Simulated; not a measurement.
C3H10BFSi: several calculations on one system

Part 1: Relaxation

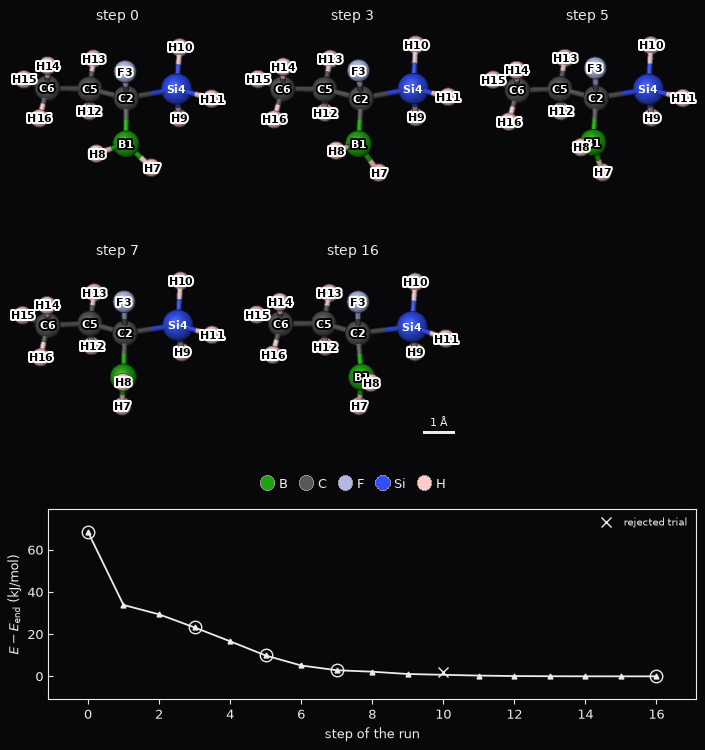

Frames of a relaxation of C3H10BFSi, marked on the history of the run. A ball-and-stick model, seen from a free direction.

The run was meant to prepare an end point of a later path (torsion) calculation, from a guessed geometry; whether the relaxed structure still is that end point isn't judged here.

Method: RKS B3LYP-D4/def2-SVP. (no spin polarisation; force threshold 0.015 eV/Å; at most 40 steps)

**Describe the path.**

Over 15 accepted moves (16 points after the start) the energy falls by 68.5 kJ/mol. The largest force component goes from 2.5 to 0.012 eV/Å. The line search rejected the trial step at point 10 of the run, counted from 0. H8 moves most after the best rigid fit: 1.38 Å. By element the largest moves are H 1.38 Å, F 0.18 Å, Si 0.17 Å, C 0.11 Å, B 0.10 Å. Near-neighbour distances that change, for instance: Si4–H10 1.413 → 1.488 Å, B1–H7 1.142 → 1.207 Å, Si4–H9 1.425 → 1.490 Å, Si4–H11 1.536 → 1.489 Å. Bond angles that change, for instance: B1–C2–Si4 108.6° → 101.0°, B1–C2–C5 112.5° → 119.7°, C2–B1–H7 125.3° → 118.2°. Among other motions, groups turn about B1–C2 by about 75°. The run took 89 s on 2 threads of Arm Neoverse V2, with other jobs on the host, peak memory 0.39 GiB. From step 0 to 3: H7 moves most (0.40 Å), energy −45.3 kJ/mol. From step 3 to 5: H atoms move most (0.40 Å), energy −13.3 kJ/mol. From step 5 to 7: H8 moves most (0.40 Å), energy −6.99 kJ/mol. From step 7 to 16: H8 moves most (0.40 Å), energy −2.90 kJ/mol.

```csv
step,"E − E(0), kJ/mol","largest force component, eV/Å",note
0,0.00,2.4847,
1,-34.68,0.7312,
2,-39.13,0.8385,
3,-45.35,0.6078,
4,-51.91,0.4804,
5,-58.65,0.3289,
6,-63.39,0.3656,
7,-65.64,0.2134,
8,-66.34,0.5101,
9,-67.43,0.2985,
10,-66.64,0.7444,rejected
11,-68.19,0.0867,
12,-68.41,0.0857,
13,-68.49,0.0228,
14,-68.52,0.0168,
15,-68.54,0.0218,
16,-68.55,0.0123,
```

Part 2: Relaxation

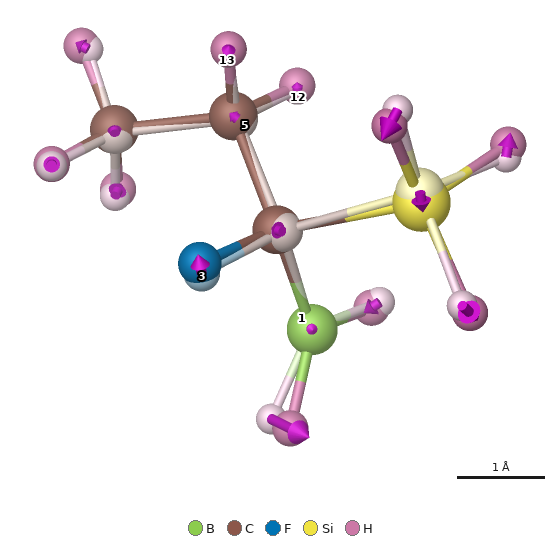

A relaxation of C3H10BFSi. The starting structure is drawn faded, the final one solid; purple arrows show the displacements, 2 times their true length. The two geometries are superimposed by the best rigid fit.

Style: ball-and-stick. Shown at a tilt.

The run was meant to prepare an end point of a later path (torsion) calculation, from a guessed geometry; whether the relaxed structure still is that end point isn't judged here.

Method: RKS B3LYP-D4/def2-SVP.

Input file:
```yaml
crystal:
  periodic: [false, false, false]
  atoms:
    - { symbol: B, position_ang: [-1.5629, -0.7397, 0.0748] }
    - { symbol: C, position_ang: [-0.1756, -0.1654, 0.5213] }
    - { symbol: F, position_ang: [0.62407, -1.20717, 0.94738] }
    - { symbol: Si, position_ang: [0.65488, 0.66647, -0.98526] }
    - { symbol: C, position_ang: [-0.30896, 0.91228, 1.63687] }
    - { symbol: C, position_ang: [-0.73887, 0.31519, 2.99798] }
    - { symbol: H, position_ang: [-1.8636, -1.841, 0.1115] }
    - { symbol: H, position_ang: [-2.4039, 0.0885, -0.2857] }
    - { symbol: H, position_ang: [-0.21223, 1.68126, -1.48458] }
    - { symbol: H, position_ang: [1.95101, 1.13009, -0.66632] }
    - { symbol: H, position_ang: [0.75239, -0.42265, -2.06403] }
    - { symbol: H, position_ang: [-0.98491, 1.69509, 1.3326] }
    - { symbol: H, position_ang: [0.65611, 1.34642, 1.8202] }
    - { symbol: H, position_ang: [-0.05058, -0.51568, 3.31579] }
    - { symbol: H, position_ang: [-0.73845, 1.12454, 3.73293] }
    - { symbol: H, position_ang: [-1.74655, -0.1038, 2.94236] }
basis:
  gaussian: { orbitals: def2-SVP }
hamiltonian:
  xc: b3lyp
  dispersion: d4
relax:
  f_tol: 0.015
  max_steps: 40
```

Run as
```bash
dft run input.yaml --threads 2 --pin off --max-ram 3072MiB --backend cpu --events-out ev --progress --plain --runs-dir out
```

What did the optimiser do to the structure, and how much energy did it gain?

Answer. The energy falls by 8.93 kcal/mol in 13 geometry steps. The largest force component goes from 2.6 to 0.0089 eV/Å. The atom that moves furthest after the best rigid fit is H7 (0.41 Å). Largest moves by element: H 0.41 Å, Si 0.13 Å, F 0.13 Å, C 0.10 Å, B 0.04 Å. Near-neighbour distances that change, for instance: Si4–H10 1.413 → 1.488 Å, Si4–H9 1.425 → 1.490 Å, B1–H7 1.142 → 1.203 Å, Si4–H11 1.536 → 1.489 Å. Among the angles between lasting bonds that change: B1–C2–Si4 108.6° → 101.0°, B1–C2–C5 112.5° → 119.7°, C2–Si4–H10 111.3° → 105.1°.

Part 3: Path

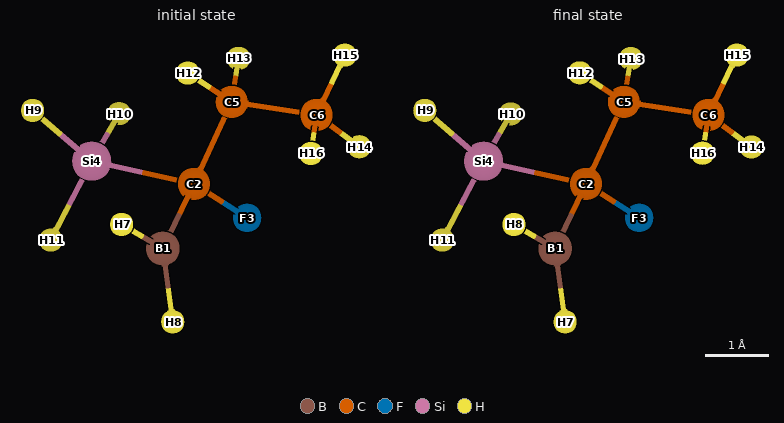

The two relaxed end points of a path for C3H10BFSi. Style: ball-and-stick. Shown at a tilt.

Theory: RKS B3LYP-D4/def2-SVP.

Run with 7 movable images; climbing image; force threshold 0.03 eV/Å; iteration limit 50.

Start:
```xyz
16

B    -1.5810   -0.6888    0.1670
C    -0.2091   -0.0682    0.4637
F    -0.2269    0.8544    1.5400
Si    0.7376   -1.6020    1.2276
C     0.6167    0.5318   -0.6793
C    -0.0034    1.8225   -1.2201
H    -1.6829   -1.4194   -0.7885
H    -2.5044   -0.5504    0.9265
H     1.0863   -2.5940    0.1721
H     1.9747   -1.0325    1.8272
H    -0.0803   -2.2575    2.2849
H     0.6991   -0.2198   -1.4819
H     1.6428    0.7381   -0.3275
H    -0.1351    2.5531   -0.4082
H     0.6363    2.2785   -1.9916
H    -0.9930    1.6312   -1.6676
```

End:
```xyz
16

B    -1.5807   -0.6851    0.1693
C    -0.2077   -0.0669    0.4662
F    -0.2236    0.8559    1.5418
Si    0.7374   -1.6033    1.2261
C     0.6179    0.5329   -0.6774
C    -0.0051    1.8203   -1.2226
H    -2.5034   -0.5443    0.9287
H    -1.6847   -1.4158   -0.7861
H     1.0857   -2.5919    0.1676
H     1.9748   -1.0379    1.8292
H    -0.0807   -2.2633    2.2806
H     0.7050   -0.2202   -1.4780
H     1.6420    0.7432   -0.3226
H    -0.1417    2.5520   -0.4125
H     0.6347    2.2772   -1.9935
H    -0.9927    1.6244   -1.6726
```

Q: What barrier does the band find between them, and by what path?

A: The barrier is about 0.36 eV in both directions, with image 4 at the top; the ends have the same energy. The motion is a rotation about the B1–C2 bond by about 180°. No bond forms or breaks between the ends. Among the angles between lasting bonds that change up to the highest image: B1–C2–F3 113.5° → 93.8°, B1–C2–Si4 101.0° → 114.1°. The band converged in 15 iterations. The largest component of the band force went from 62 to 0.021 eV/Å. The climbing image converged on the top of the path. Its vibrational analysis gives one imaginary mode (195i cm⁻¹), as a transition state must have.

Energies of the converged images:

```
image  path (Å)  E (eV)
    0      0.00   0.000
    1      0.61   0.038
    2      1.23   0.151
    3      1.84   0.297
    4      2.45   0.356
    5      3.12   0.348
    6      3.78   0.252
    7      4.45   0.063
    8      5.11   0.000
```

The geometry at the top of the path:

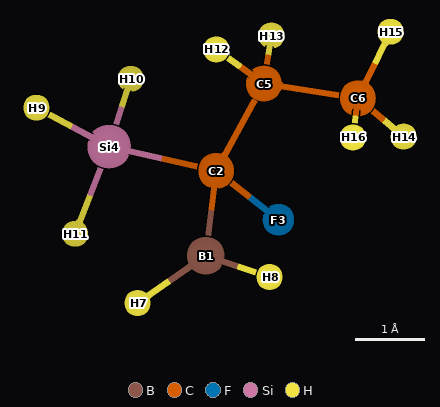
